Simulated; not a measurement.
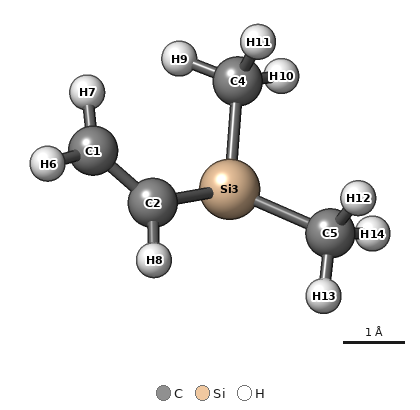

*The structure as given in the input (ball-and-stick view, seen at a tilt; atoms are numbered from 1 in the order of the input).*

Bond lengths as drawn: C–C 1.35 Å, C–H 1.10 Å and C–Si 1.85 to 1.89 Å.

# Run report: C₄H₉Si, single-point calculation

The run: single-point calculation of C₄H₉Si, multiplicity 2. Method and program: CAM-B3LYP/def2-SVP, UKS.

The geometry was optimised with PBE0/def2-SVP.

Input file:
```yaml
basis:
  gaussian:
    orbitals: def2-SVP
crystal:
  periodic: [false, false, false]
  atoms:
    - symbol: C
      position_ang: [-2.568282, -0.412743, 0.529305]
    - symbol: C
      position_ang: [-1.641252, -0.125247, -0.403438]
    - symbol: Si
      position_ang: [0.190472, -0.051454, -0.120215]
    - symbol: C
      position_ang: [0.713491, -0.925174, 1.466413]
    - symbol: C
      position_ang: [1.164227, -0.636827, -1.625374]
    - symbol: H
      position_ang: [-3.641632, -0.387912, 0.310435]
    - symbol: H
      position_ang: [-2.295711, -0.686279, 1.555015]
    - symbol: H
      position_ang: [-2.002442, 0.149612, -1.404932]
    - symbol: H
      position_ang: [0.195629, -0.508060, 2.343588]
    - symbol: H
      position_ang: [1.795865, -0.815154, 1.633916]
    - symbol: H
      position_ang: [0.483645, -2.003433, 1.415048]
    - symbol: H
      position_ang: [1.033481, -1.721501, -1.782086]
    - symbol: H
      position_ang: [0.826155, -0.119737, -2.536587]
    - symbol: H
      position_ang: [2.240326, -0.438911, -1.504748]
magnetization:
  spin_polarized: true
  initial_magnetization: 1
hamiltonian:
  xc: {name: CAM-B3LYP}
```

Run on 8 threads of Arm Neoverse V2, 24 GiB of memory available, shared host.

Run as:
```bash
dft run molecule.yaml --threads 8 --pin off --max-ram 17400MiB --events-out events.jsonl --progress --plain --runs-dir runs
```

The program's output:
```
Functional definition: CAM-B3LYP
  name "CAM-B3LYP"
  parameter alpha = 0.19
  parameter beta = 0.46
  parameter omega = 0.33/bohr
  parameter ac = 0.81
  exchange = (1 - alpha - beta)*b88_x + beta*b88_x_sr(omega) + alpha*exact_x + beta*exact_x_lr(omega)
  correlation = (1 - ac)*vwn5_c + ac*lyp_c
1350 factors; their error is unknown
387 factors; integrals over basis functions are off by at most 9.4e-6 eV
mean field evaluation 1: about -12153.3614 eV, gradient 4.2e1 eV
mean field evaluation 2: about -12154.0338 eV, gradient 4.0e1 eV
mean field evaluation 4: about -12162.7938 eV, gradient 2.5e0 eV
mean field evaluation 8: about -12162.8594 eV, gradient 1.4e-1 eV
mean field evaluation 16: about -12162.8685 eV, gradient 2.2e-3 eV
mean field -12162.86846687 eV, -446.9771718693 hartree, gradient 2.6e-5 eV, S^2 0.762643; 0 other end points of the search recorded, 0 dependent functions left out
reference -12162.86859329 eV, -446.9771765149 hartree; 24, 23 occupied and 95, 96 virtual orbitals, 1350 factors
Total energy: -12162.86859329 eV, -446.9771765149 hartree
```

Summary:

| quantity | value |
| --- | --- |
| outcome | converged |
| total energy | −446.977177 hartree |
| basis functions | 119 |
| ⟨S²⟩ | 0.763 |
| SCF solution under orbital rotations | stable |
| wall time | 1.7 s (CPU time 11 s) |
| peak memory | 0.47 GiB |
